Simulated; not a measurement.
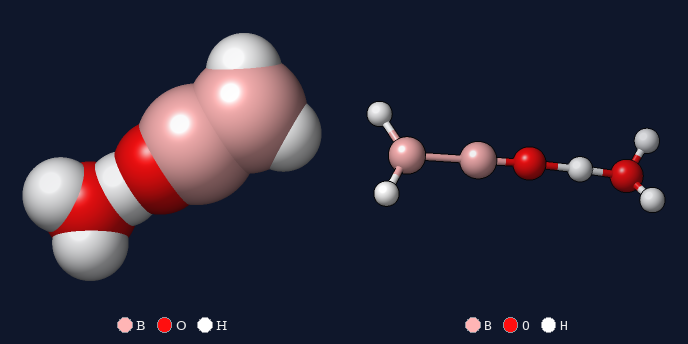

Simulated data, not a measurement (program: the program).

Both panels show the same species.

The species has charge +1 and is a spin singlet.

### Give the formula.

B2H5O2(+), 9 atoms: 2 boron, 5 hydrogen and 2 oxygen.

### How many bonds of each kind are drawn?

4 O–H, 2 B–H, 1 B–B, 1 B–O. Sticks follow a distance rule.

The PBE0-D4/def2-TZVP run behind this (9 atoms in its input) took 43 s of wall time on 2 threads of Arm Neoverse V2. The host was shared, and the program was a development build.
